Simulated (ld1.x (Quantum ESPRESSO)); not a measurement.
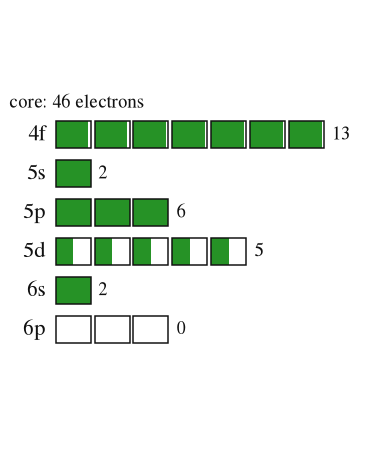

The valence shells of the reference configuration: a box for each of the 2l + 1 orbitals, shaded by the share of the shell that is filled, with the electron count at the right.

**Pseudopotential generation for W (part 1 of 2)**

System: tungsten (W, Z = 74), core [Kr] 4d10, reference valence 4f13 5s2 5p6 5d5 6s2 6p0, valence charge 28.
Method: TM potential, BLYP, fully relativistic, made with ld1.x (Quantum ESPRESSO) 7.5.

## Input
```
 &input
   title='W', zed=74., rel=2, dft='BLYP', iswitch=3,
   config='[Xe] 4f13 5d5 6s2 6p0', rel_dist='average',
   nld=7, rlderiv=1.95, eminld=-8.0, emaxld=5.0, deld=0.04
 /
 &inputp
   pseudotype=2, tm=.true., lloc=0,
   nlcc=.false.,
   file_pseudopw='W.UPF', file_wfcaegen='ae.wfc', file_wfcncgen='nc.wfc', file_beta='beta', file_chi='chi'
 /
4
5P  2  1   6.00   0.00  1.15  1.15  0.0
5D  3  2   5.00   0.00  1.80  1.80  0.0
4F  4  3  13.00   0.00  0.65  0.65  0.0
5S  1  0   2.00   0.00  1.25  1.25  0.0
 &test
   configts(1)='4f13 5s2 5p6 5d5 6s2 6p0'
 /
```

## Input of the test run
```
 &input
   title='W', zed=74., rel=2, dft='BLYP', iswitch=2,
   config='[Xe] 4f13 5d5 6s2 6p0', rel_dist='average'
 /
 &test
   file_pseudo='W.UPF', nconf=8,
   configts(1)='4f13 5s2 5p6 5d5 6s2 6p0',
   configts(2)='4f14 5s2 5p6 5d4 6s2 6p0',
   configts(3)='4f14 5s2 5p6 5d4 6s1 6p0',
   configts(4)='4f14 5s2 5p6 5d4 6s0 6p0',
   configts(5)='4f14 5s2 5p6 5d5 6s1 6p0',
   configts(6)='4f14 5s2 5p6 5d5 6s0 6p0',
   configts(7)='4f13 5s2 5p6 5d5 6s1 6p0',
   configts(8)='4f14 5s2 5p6 5d3 6s2 6p0'
 /
```

Run as:
```bash
ld1.x < W.in > W.out
```

## Output
```
     Program LD1 v.7.5
     --------------------------- All-electron run ----------------------------

     W
     dirac relativistic calculation

     atomic number is 74.00
     dft =BLYP   lsd =0 sic =0 latt =0  beta=0.20 tr2=1.0E-14
     Exchange-correlation= BLYP
                           (   1   3   1   3   0   0   0)
     mesh =1273 r(mesh) =  99.08072 a.u. xmin = -7.00 dx = 0.01250
     1 Ry =  13.60569312 eV, c = 137.03599908

     n l j   nl                  e(Ry)          e(Ha)          e(eV)
     Spin orbit split results
     1 0 0.5 1S 1( 2.00)     -5102.0033     -2551.0017    -69416.2913
     2 0 0.5 2S 1( 2.00)      -880.6119      -440.3060    -11981.3354
     2 1 0.5 2P 1( 2.00)      -842.0781      -421.0391    -11457.0567
     2 1 1.5 2P 1( 4.00)      -742.6209      -371.3105    -10103.8726
     3 0 0.5 3S 1( 2.00)      -203.4562      -101.7281     -2768.1626
     3 1 0.5 3P 1( 2.00)      -186.3111       -93.1555     -2534.8912
     3 1 1.5 3P 1( 4.00)      -164.8092       -82.4046     -2242.3429
     4 0 0.5 4S 1( 2.00)       -42.5443       -21.2721      -578.8444
     4 1 0.5 4P 1( 2.00)       -35.4336       -17.7168      -482.0984
     4 1 1.5 4P 1( 4.00)       -30.4196       -15.2098      -413.8795
     3 2 1.5 3D 1( 4.00)      -135.9608       -67.9804     -1849.8411
     3 2 2.5 3D 1( 6.00)      -131.2866       -65.6433     -1786.2447
     5 0 0.5 5S 1( 2.00)        -6.0806        -3.0403       -82.7303
     5 1 0.5 5P 1( 2.00)        -3.9294        -1.9647       -53.4617
     5 1 1.5 5P 1( 4.00)        -3.1646        -1.5823       -43.0565
     4 2 1.5 4D 1( 4.00)       -18.7422        -9.3711      -255.0000
     4 2 2.5 4D 1( 6.00)       -17.8142        -8.9071      -242.3751
     4 3 2.5 4F 1( 5.57)        -3.1713        -1.5857       -43.1484
     4 3 3.5 4F 1( 7.43)        -3.0000        -1.5000       -40.8177
     5 2 1.5 5D 1( 2.00)        -0.4312        -0.2156        -5.8666
     5 2 2.5 5D 1( 3.00)        -0.3686        -0.1843        -5.0150
     6 0 0.5 6S 1( 2.00)        -0.4208        -0.2104        -5.7249
     6 1 0.5 6P 1( 0.00)        -0.1198        -0.0599        -1.6297
     6 1 1.5 6P 1( 0.00)        -0.0849        -0.0424        -1.1546
     Averaged results
     1 0     1S 1( 2.00)     -5102.0033     -2551.0017    -69416.2913
     2 0     2S 1( 2.00)      -880.6119      -440.3060    -11981.3354
     2 1     2P 1( 6.00)      -775.7733      -387.8867    -10554.9340
     3 0     3S 1( 2.00)      -203.4562      -101.7281     -2768.1626
     3 1     3P 1( 6.00)      -171.9765       -85.9882     -2339.8590
     4 0     4S 1( 2.00)       -42.5443       -21.2721      -578.8444
     4 1     4P 1( 6.00)       -32.0909       -16.0455      -436.6191
     3 2     3D 1(10.00)      -133.1563       -66.5781     -1811.6833
     5 0     5S 1( 2.00)        -6.0806        -3.0403       -82.7303
     5 1     5P 1( 6.00)        -3.4195        -1.7098       -46.5249
     4 2     4D 1(10.00)       -18.1854        -9.0927      -247.4250
     4 3     4F 1(13.00)        -3.0735        -1.5367       -41.8165
     5 2     5D 1( 5.00)        -0.3936        -0.1968        -5.3556
     6 0     6S 1( 2.00)        -0.4208        -0.2104        -5.7249
     6 1     6P 1( 0.00)        -0.0965        -0.0483        -1.3130

     final scf error:  1.4E-15 reached in  23 iterations

     Etot =  -32331.300287 Ry,  -16165.650143 Ha, -439889.749972 eV

     Ekin =   36438.783531 Ry,   18219.391766 Ha,  495774.906498 eV
     Encl =  -80723.912910 Ry,  -40361.956455 Ha,-1098304.786738 eV
     Eh   =   12604.746466 Ry,    6302.373233 Ha,  171496.312315 eV
     Exc  =    -650.917375 Ry,    -325.458687 Ha,   -8856.182047 eV

     normalization and overlap integrals

     s(1S/1S) =  1.000000  <r> =   0.0183  <r2> =    0.0005  r(max) =   0.0115
     s(2S/2S) =  1.000000  <r> =   0.0769  <r2> =    0.0071  r(max) =   0.0661
     s(2P/2P) =  1.000000  <r> =   0.0636  <r2> =    0.0050  r(max) =   0.0496
     s(2P/2P) =  1.000000  <r> =   0.0716  <r2> =    0.0062  r(max) =   0.0555
     s(3S/3S) =  1.000000  <r> =   0.2006  <r2> =    0.0461  r(max) =   0.1865
     s(3P/3P) =  1.000000  <r> =   0.1906  <r2> =    0.0423  r(max) =   0.1731
     s(3P/3P) =  1.000000  <r> =   0.2053  <r2> =    0.0489  r(max) =   0.1865
     s(4S/4S) =  1.000000  <r> =   0.4487  <r2> =    0.2275  r(max) =   0.4204
     s(4P/4P) =  1.000000  <r> =   0.4536  <r2> =    0.2344  r(max) =   0.4204
     s(4P/4P) =  1.000000  <r> =   0.4866  <r2> =    0.2694  r(max) =   0.4475
     s(3D/3D) =  1.000000  <r> =   0.1797  <r2> =    0.0379  r(max) =   0.1471
     s(3D/3D) =  1.000000  <r> =   0.1842  <r2> =    0.0397  r(max) =   0.1508
     s(5S/5S) =  1.000000  <r> =   1.0526  <r2> =    1.2451  r(max) =   0.9593
     s(5P/5P) =  1.000000  <r> =   1.1549  <r2> =    1.5112  r(max) =   1.0212
     s(5P/5P) =  1.000000  <r> =   1.2557  <r2> =    1.7889  r(max) =   1.1007
     s(4D/4D) =  1.000000  <r> =   0.5024  <r2> =    0.2925  r(max) =   0.4475
     s(4D/4D) =  1.000000  <r> =   0.5136  <r2> =    0.3055  r(max) =   0.4531
     s(4F/4F) =  1.000000  <r> =   0.5862  <r2> =    0.4266  r(max) =   0.4204
     s(4F/4F) =  1.000000  <r> =   0.5947  <r2> =    0.4396  r(max) =   0.4257
     s(5D/5D) =  1.000000  <r> =   1.8950  <r2> =    4.3547  r(max) =   1.4133
     s(5D/5D) =  1.000000  <r> =   1.9830  <r2> =    4.7973  r(max) =   1.4491
     s(6S/6S) =  1.000000  <r> =   3.1242  <r2> =   11.1861  r(max) =   2.6076
     s(6P/6P) =  1.000000  <r> =   4.4558  <r2> =   23.5013  r(max) =   3.4330
     s(6P/6P) =  1.000000  <r> =   5.0709  <r2> =   30.5599  r(max) =   3.8901

     ------------------------ End of All-electron run ------------------------

     --------------------- Generating NC pseudopotential ---------------------

      Generating local pot.: lloc=0, matching radius rcloc =   1.2500

     Fully relativistic calculation: |psi|^2

     Wfc 5P LC norm =  0.99963126 SC norm =  0.00036839 missing  0.00000034

     Wfc 5P LC norm =  0.99968443 SC norm =  0.00031362 missing  0.00000195

     Wfc 5D LC norm =  0.99985456 SC norm =  0.00014533 missing  0.00000011

     Wfc 5D LC norm =  0.99986607 SC norm =  0.00012379 missing  0.00001015

     Wfc 4F LC norm =  0.99898685 SC norm =  0.00101315 missing  0.00000000

     Wfc 4F LC norm =  0.99900795 SC norm =  0.00099195 missing  0.00000010

      Wfc   5P  rcut= 1.157  Using Troullier-Martins method

      Wfc   5P  rcut= 1.157  Using Troullier-Martins method

      Wfc   5D  rcut= 1.815  Using Troullier-Martins method

      Wfc   5D  rcut= 1.815  Using Troullier-Martins method

      Wfc   4F  rcut= 0.651  Using Troullier-Martins method

      Wfc   4F  rcut= 0.651  Using Troullier-Martins method

     ------------------- End of pseudopotential generation -------------------

     --------------------------- All-electron run ----------------------------

     W
     dirac relativistic calculation

     atomic number is 74.00
     dft =BLYP   lsd =0 sic =0 latt =0  beta=0.20 tr2=1.0E-14
     Exchange-correlation= BLYP
                           (   1   3   1   3   0   0   0)
     mesh =1273 r(mesh) =  99.08072 a.u. xmin = -7.00 dx = 0.01250
     1 Ry =  13.60569312 eV, c = 137.03599908

     n l j   nl                  e(Ry)          e(Ha)          e(eV)
     Spin orbit split results
     1 0 0.5 1S 1( 2.00)     -5102.0033     -2551.0017    -69416.2913
     2 0 0.5 2S 1( 2.00)      -880.6119      -440.3060    -11981.3354
     2 1 0.5 2P 1( 2.00)      -842.0781      -421.0391    -11457.0567
     2 1 1.5 2P 1( 4.00)      -742.6209      -371.3105    -10103.8726
     3 0 0.5 3S 1( 2.00)      -203.4562      -101.7281     -2768.1626
     3 1 0.5 3P 1( 2.00)      -186.3111       -93.1555     -2534.8912
     3 1 1.5 3P 1( 4.00)      -164.8092       -82.4046     -2242.3429
     4 0 0.5 4S 1( 2.00)       -42.5443       -21.2721      -578.8444
     4 1 0.5 4P 1( 2.00)       -35.4336       -17.7168      -482.0984
     4 1 1.5 4P 1( 4.00)       -30.4196       -15.2098      -413.8795
     3 2 1.5 3D 1( 4.00)      -135.9608       -67.9804     -1849.8411
     3 2 2.5 3D 1( 6.00)      -131.2866       -65.6433     -1786.2447
     5 0 0.5 5S 1( 2.00)        -6.0806        -3.0403       -82.7303
     5 1 0.5 5P 1( 2.00)        -3.9294        -1.9647       -53.4617
     5 1 1.5 5P 1( 4.00)        -3.1646        -1.5823       -43.0565
     4 2 1.5 4D 1( 4.00)       -18.7422        -9.3711      -255.0000
     4 2 2.5 4D 1( 6.00)       -17.8142        -8.9071      -242.3751
     4 3 2.5 4F 1( 5.57)        -3.1713        -1.5857       -43.1484
     4 3 3.5 4F 1( 7.43)        -3.0000        -1.5000       -40.8177
     5 2 1.5 5D 1( 2.00)        -0.4312        -0.2156        -5.8666
     5 2 2.5 5D 1( 3.00)        -0.3686        -0.1843        -5.0150
     6 0 0.5 6S 1( 2.00)        -0.4208        -0.2104        -5.7249
     6 1 0.5 6P 1( 0.00)        -0.1198        -0.0599        -1.6297
     6 1 1.5 6P 1( 0.00)        -0.0849        -0.0424        -1.1546
     Averaged results
     1 0     1S 1( 2.00)     -5102.0033     -2551.0017    -69416.2913
     2 0     2S 1( 2.00)      -880.6119      -440.3060    -11981.3354
     2 1     2P 1( 6.00)      -775.7733      -387.8867    -10554.9340
     3 0     3S 1( 2.00)      -203.4562      -101.7281     -2768.1626
     3 1     3P 1( 6.00)      -171.9765       -85.9882     -2339.8590
     4 0     4S 1( 2.00)       -42.5443       -21.2721      -578.8444
     4 1     4P 1( 6.00)       -32.0909       -16.0455      -436.6191
     3 2     3D 1(10.00)      -133.1563       -66.5781     -1811.6833
     5 0     5S 1( 2.00)        -6.0806        -3.0403       -82.7303
     5 1     5P 1( 6.00)        -3.4195        -1.7098       -46.5249
     4 2     4D 1(10.00)       -18.1854        -9.0927      -247.4250
     4 3     4F 1(13.00)        -3.0735        -1.5367       -41.8165
     5 2     5D 1( 5.00)        -0.3936        -0.1968        -5.3556
     6 0     6S 1( 2.00)        -0.4208        -0.2104        -5.7249
     6 1     6P 1( 0.00)        -0.0965        -0.0483        -1.3130

     final scf error:  1.4E-15 reached in  23 iterations

     Etot =  -32331.300287 Ry,  -16165.650143 Ha, -439889.749972 eV

     Ekin =   36438.783531 Ry,   18219.391766 Ha,  495774.906498 eV
     Encl =  -80723.912910 Ry,  -40361.956455 Ha,-1098304.786738 eV
     Eh   =   12604.746466 Ry,    6302.373233 Ha,  171496.312315 eV
     Exc  =    -650.917375 Ry,    -325.458687 Ha,   -8856.182047 eV

     normalization and overlap integrals

     s(1S/1S) =  1.000000  <r> =   0.0183  <r2> =    0.0005  r(max) =   0.0115
     s(2S/2S) =  1.000000  <r> =   0.0769  <r2> =    0.0071  r(max) =   0.0661
     s(2P/2P) =  1.000000  <r> =   0.0636  <r2> =    0.0050  r(max) =   0.0496
     s(2P/2P) =  1.000000  <r> =   0.0716  <r2> =    0.0062  r(max) =   0.0555
     s(3S/3S) =  1.000000  <r> =   0.2006  <r2> =    0.0461  r(max) =   0.1865
     s(3P/3P) =  1.000000  <r> =   0.1906  <r2> =    0.0423  r(max) =   0.1731
     s(3P/3P) =  1.000000  <r> =   0.2053  <r2> =    0.0489  r(max) =   0.1865
     s(4S/4S) =  1.000000  <r> =   0.4487  <r2> =    0.2275  r(max) =   0.4204
     s(4P/4P) =  1.000000  <r> =   0.4536  <r2> =    0.2344  r(max) =   0.4204
     s(4P/4P) =  1.000000  <r> =   0.4866  <r2> =    0.2694  r(max) =   0.4475
     s(3D/3D) =  1.000000  <r> =   0.1797  <r2> =    0.0379  r(max) =   0.1471
     s(3D/3D) =  1.000000  <r> =   0.1842  <r2> =    0.0397  r(max) =   0.1508
     s(5S/5S) =  1.000000  <r> =   1.0526  <r2> =    1.2451  r(max) =   0.9593
     s(5P/5P) =  1.000000  <r> =   1.1549  <r2> =    1.5112  r(max) =   1.0212
     s(5P/5P) =  1.000000  <r> =   1.2557  <r2> =    1.7889  r(max) =   1.1007
     s(4D/4D) =  1.000000  <r> =   0.5024  <r2> =    0.2925  r(max) =   0.4475
     s(4D/4D) =  1.000000  <r> =   0.5136  <r2> =    0.3055  r(max) =   0.4531
     s(4F/4F) =  1.000000  <r> =   0.5862  <r2> =    0.4266  r(max) =   0.4204
     s(4F/4F) =  1.000000  <r> =   0.5947  <r2> =    0.4396  r(max) =   0.4257
     s(5D/5D) =  1.000000  <r> =   1.8950  <r2> =    4.3547  r(max) =   1.4133
     s(5D/5D) =  1.000000  <r> =   1.9830  <r2> =    4.7973  r(max) =   1.4491
     s(6S/6S) =  1.000000  <r> =   3.1242  <r2> =   11.1861  r(max) =   2.6076
     s(6P/6P) =  1.000000  <r> =   4.4558  <r2> =   23.5013  r(max) =   3.4330
     s(6P/6P) =  1.000000  <r> =   5.0709  <r2> =   30.5599  r(max) =   3.8901

     ------------------------ End of All-electron run ------------------------

     Computing logarithmic derivative in   1.94392

       Warning: n=4, l=3 expected 0 nodes, found 1
       Setting wfc to zero for this iteration
       (This warning will only be printed once per wavefunction)

     Message from routine run_pseudo:
     Warning: convergence not achieved
     Computing logarithmic derivative in   1.94392
     Computing the partial wave expansion
       no projector for channel:   0
     R is outside the sphere for l=    1 j= 0.50
     R is outside the sphere for l=    1 j= 1.50
     R is outside the sphere for l=    2 j= 1.50
     R is outside the sphere for l=    2 j= 2.50
     R is outside the sphere for l=    3 j= 2.50
     R is outside the sphere for l=    3 j= 3.50

     ---------------------- Testing the pseudopotential ----------------------

     W
     dirac relativistic calculation

     atomic number is 74.00   valence charge is 28.00
     dft =BLYP   lsd =0 sic =0 latt =0  beta=0.20 tr2=1.0E-14
     mesh =1273 r(mesh) =  99.08072 xmin = -7.00 dx = 0.01250

     n l  j  nl             e AE (Ry)       e PS (Ry)    De AE-PS (Ry)
     4 3 2.5 4F   1( 5.57)       -3.17135       -3.16957       -0.00178
     4 3 3.5 4F   1( 7.43)       -3.00004       -3.00036        0.00031
     1 0 0.5 5S   1( 2.00)       -6.08056       -6.08062        0.00005
     2 1 0.5 5P   1( 2.00)       -3.92936       -3.92935       -0.00001
     2 1 1.5 5P   1( 4.00)       -3.16460       -3.16469        0.00010
     3 2 1.5 5D   1( 2.00)       -0.43119       -0.43118       -0.00001
     3 2 2.5 5D   1( 3.00)       -0.36859       -0.36860        0.00001
     2 0 0.5 6S   1( 2.00)       -0.42077       -0.43576        0.01499  !
     3 1 0.5 6P   1( 0.00)       -0.11978       -0.12604        0.00626  !
     3 1 1.5 6P   1( 0.00)       -0.08486       -0.08578        0.00092

     eps = 8.6E-10  iter =201

     Etot =  -32331.300287 Ry,  -16165.650143 Ha, -439889.749972 eV
     Etotps =  -732.441848 Ry,    -366.220924 Ha,   -9965.379020 eV

     Ekin =     938.055105 Ry,     469.027552 Ha,   12762.889887 eV
     Encl =   -1390.598458 Ry,    -695.299229 Ha,  -18920.055876 eV
     Ehrt =     673.872530 Ry,     336.936265 Ha,    9168.502851 eV
     Ecxc =     -56.313276 Ry,     -28.156638 Ha,    -766.181154 eV
     Epseu=    -897.457749 Ry,    -448.728875 Ha,  -12210.534728 eV

     ---------------------- End of pseudopotential test ----------------------
```

## Output of the test run (extracts)
```
     ---------------------- Testing the pseudopotential ----------------------

     W
     dirac relativistic calculation

     atomic number is 74.00   valence charge is 28.00
     dft =BLYP   lsd =0 sic =0 latt =0  beta=0.20 tr2=1.0E-14
     mesh =1273 r(mesh) =  99.08072 xmin = -7.00 dx = 0.01250

     n l  j  nl             e AE (Ry)       e PS (Ry)    De AE-PS (Ry)
     4 3 2.5 4F   1( 5.57)       -3.17135       -3.16957       -0.00178
     4 3 3.5 4F   1( 7.43)       -3.00004       -3.00036        0.00031
     1 0 0.5 5S   1( 2.00)       -6.08056       -6.08062        0.00005
     2 1 0.5 5P   1( 2.00)       -3.92936       -3.92935       -0.00001
     2 1 1.5 5P   1( 4.00)       -3.16460       -3.16469        0.00010
     3 2 1.5 5D   1( 2.00)       -0.43119       -0.43118       -0.00001
     3 2 2.5 5D   1( 3.00)       -0.36859       -0.36860        0.00001
     2 0 0.5 6S   1( 2.00)       -0.42077       -0.43576        0.01499  !
     3 1 0.5 6P   1( 0.00)       -0.11978       -0.12604        0.00626  !
     3 1 1.5 6P   1( 0.00)       -0.08486       -0.08578        0.00092

     eps = 2.2E-11  iter =201

     Etot =  -32331.300287 Ry,  -16165.650143 Ha, -439889.749972 eV
     Etotps =  -732.441848 Ry,    -366.220924 Ha,   -9965.379020 eV

     Ekin =     938.055105 Ry,     469.027552 Ha,   12762.889888 eV
     Encl =   -1390.598458 Ry,    -695.299229 Ha,  -18920.055876 eV
     Ehrt =     673.872530 Ry,     336.936265 Ha,    9168.502852 eV
     Ecxc =     -56.313276 Ry,     -28.156638 Ha,    -766.181154 eV
     Epseu=    -897.457749 Ry,    -448.728875 Ha,  -12210.534729 eV

     ---------------------- End of pseudopotential test ----------------------

     ---------------------- Testing the pseudopotential ----------------------

     W
     dirac relativistic calculation

     atomic number is 74.00   valence charge is 28.00
     dft =BLYP   lsd =0 sic =0 latt =0  beta=0.20 tr2=1.0E-14
     mesh =1273 r(mesh) =  99.08072 xmin = -7.00 dx = 0.01250

     n l  j  nl             e AE (Ry)       e PS (Ry)    De AE-PS (Ry)
     4 3 2.5 4F   1( 6.00)       -2.50818       -2.41260       -0.09558  !
     4 3 3.5 4F   1( 8.00)       -2.34370       -2.25254       -0.09117  !
     1 0 0.5 5S   1( 2.00)       -5.78669       -5.78729        0.00060
     2 1 0.5 5P   1( 2.00)       -3.68348       -3.69266        0.00917  !
     2 1 1.5 5P   1( 4.00)       -2.95993       -2.97146        0.01153  !
     3 2 1.5 5D   1( 1.60)       -0.35175       -0.35814        0.00639  !
     3 2 2.5 5D   1( 2.40)       -0.29834       -0.30484        0.00650  !
     2 0 0.5 6S   1( 2.00)       -0.41161       -0.42097        0.00936  !
     3 1 0.5 6P   1( 0.00)       -0.12047       -0.12472        0.00425
     3 1 1.5 6P   1( 0.00)       -0.08664       -0.08766        0.00103

     eps = 4.6E-09  iter =201

     Etot =  -32333.684439 Ry,  -16166.842220 Ha, -439922.188018 eV
     Etotps =  -734.773480 Ry,    -367.386740 Ha,   -9997.102486 eV
     dEtot_ae =      -2.384152 Ry
     dEtot_ps =      -2.331632 Ry,   Delta E=      -0.052521 Ry

     Ekin =     972.248167 Ry,     486.124084 Ha,   13228.110204 eV
     Encl =   -1400.473017 Ry,    -700.236509 Ha,  -19054.406099 eV
     Ehrt =     686.517285 Ry,     343.258642 Ha,    9340.543500 eV
     Ecxc =     -57.428590 Ry,     -28.714295 Ha,    -781.355777 eV
     Epseu=    -935.637325 Ry,    -467.818662 Ha,  -12729.994314 eV

     ---------------------- End of pseudopotential test ----------------------

     ---------------------- Testing the pseudopotential ----------------------

     W
     dirac relativistic calculation

     atomic number is 74.00   valence charge is 28.00
     dft =BLYP   lsd =0 sic =0 latt =0  beta=0.20 tr2=1.0E-14
     mesh =1273 r(mesh) =  99.08072 xmin = -7.00 dx = 0.01250

     n l  j  nl             e AE (Ry)       e PS (Ry)    De AE-PS (Ry)
     4 3 2.5 4F   1( 6.00)       -3.06133       -2.97751       -0.08382  !
     4 3 3.5 4F   1( 8.00)       -2.89684       -2.81735       -0.07950  !
     1 0 0.5 5S   1( 2.00)       -6.33977       -6.34837        0.00860  !
     2 1 0.5 5P   1( 2.00)       -4.23721       -4.25391        0.01670  !
     2 1 1.5 5P   1( 4.00)       -3.51403       -3.53277        0.01874  !
     3 2 1.5 5D   1( 1.60)       -0.88887       -0.90133        0.01245  !
     3 2 2.5 5D   1( 2.40)       -0.83199       -0.84450        0.01251  !
     2 0 0.5 6S   1( 1.00)       -0.89457       -0.90967        0.01510  !
     3 1 0.5 6P   1( 0.00)       -0.54376       -0.55356        0.00979  !
     3 1 1.5 6P   1( 0.00)       -0.48623       -0.49018        0.00395

     eps = 1.3E-09  iter =201

     Etot =  -32333.036239 Ry,  -16166.518120 Ha, -439913.368809 eV
     Etotps =  -734.113127 Ry,    -367.056563 Ha,   -9988.117917 eV
     dEtot_ae =      -1.735952 Ry
     dEtot_ps =      -1.671278 Ry,   Delta E=      -0.064674 Ry

     Ekin =     972.549278 Ry,     486.274639 Ha,   13232.207022 eV
     Encl =   -1384.839287 Ry,    -692.419643 Ha,  -18841.698358 eV
     Ehrt =     671.117386 Ry,     335.558693 Ha,    9131.017204 eV
     Ecxc =     -57.051209 Ry,     -28.525605 Ha,    -776.221247 eV
     Epseu=    -935.889295 Ry,    -467.944647 Ha,  -12733.422538 eV

     ---------------------- End of pseudopotential test ----------------------
```

(Continued in part 2.) Outcome of the run: generated; 4f5/2 isn't converged at 400 Ry in the Bessel test; the pseudo-atom misses its reference levels by up to 0.20 eV (6s, which has no pseudo-wave of its own); ld1.x warns of wrong node counts.

Timing: the run behind this took 4.5 s of wall time on one thread (processor not recorded).
